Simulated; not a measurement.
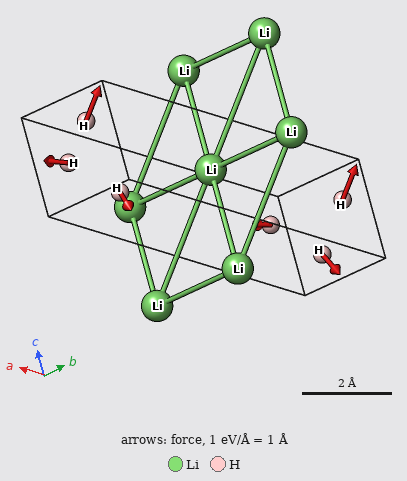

Starting geometry of a crystal of LiH5 (a generated structure, set up in Amm2) (coarse preliminary run) with the computed forces as red arrows. Style: ball-and-stick. Shown: the cell of the calculation, from a free direction.

Method: DFT PBE, scalar-relativistic, plane waves, PAW.

Input
```yaml
crystal:
  lattice:
    - [7.4657506, 0.0, 0.0]
    - [0.0, 2.35542729, 1.66151688]
    - [0.0, -2.35542729, 1.66151688]
  atoms:
    - { symbol: Li, position: [0.5, 0.63484121, 0.63484121] }
    - { symbol: H, position: [0.10597161, 0.10931443, 0.58830377] }
    - { symbol: H, position: [0.89402839, 0.58830377, 0.10931443] }
    - { symbol: H, position: [0.10597161, 0.58830377, 0.10931443] }
    - { symbol: H, position: [0.89402839, 0.10931443, 0.58830377] }
    - { symbol: H, position: [0.0, 0.70280943, 0.70280943] }
basis:
  ecutwfc: 420
kpoints:
  mp_grid: { grid: [4, 6, 6] }
hamiltonian:
  xc: pbe
scf:
  occupations: { method: gaussian, width: 0.1 }
  lower_state_search: "off"
output:
  forces: true
  stress: true
  eigenvalues: true
relax:
  adjacent_minimum: "off"
  f_tol: 0.04
  max_steps: 70
  cell: { stress_tol: 0.4 }
```

Launched with:
```bash
dft run input.yaml --threads 1 --pin off --max-ram 2048MiB --backend cpu --events-out ev --progress --plain --runs-dir out
```

Q: Is this structure relaxed? If not, where do the atoms go?

A: It isn't relaxed: the largest force vector, on H6, is 0.88 eV/Å. The final displacements follow the starting forces only in part (cosine between the two patterns 0.35). The energy falls by 586 meV per atom in 20 accepted moves (24 points after the start). Largest force component: 0.88 eV/Å at the start, 0.0088 eV/Å at the end. Pressure: −8.68 GPa at the start and −0.02 GPa at the end. The line search rejected the trial steps at points 18, 20 of the run, counted from 0. At 2 points the geometry stayed and the basis and grid were re-selected for the new cell (energy shift of 1.1 meV per atom at most each time). The largest move relative to the cell is that of Li1, 0.63 Å along [0 −1 −1]. Largest moves by element: Li 0.63 Å, H 0.55 Å. The drawn cell changes as follows: a 7.466 → 4.168 Å (−44.2 %), b = c 2.882 → 3.133 Å (+8.7 %), α 109.6° → 135.0°; the volume changes by −50.5 %. Near-neighbour distances that change, for instance: Li1–H2 4.121 → 2.085 Å, Li1–H2 (another image) 3.291 → 1.995 Å, Li1–H2 (another image) 3.266 → 2.085 Å, Li1–Li1 3.323 → 2.395 Å. Bond angles that change, for instance: Li1–Li1–Li1 109.6° → 135.0°. The space group (tolerance 0.01 Å) goes from Amm2 (No. 38) to Cmmm (No. 65).

Cost: the PBE cell relaxation behind this (6 atoms in its input) needed 53 s on one thread of Arm Neoverse V2, with a peak memory of 0.31 GiB. The host was shared, so the time is rough. The program was a development build.
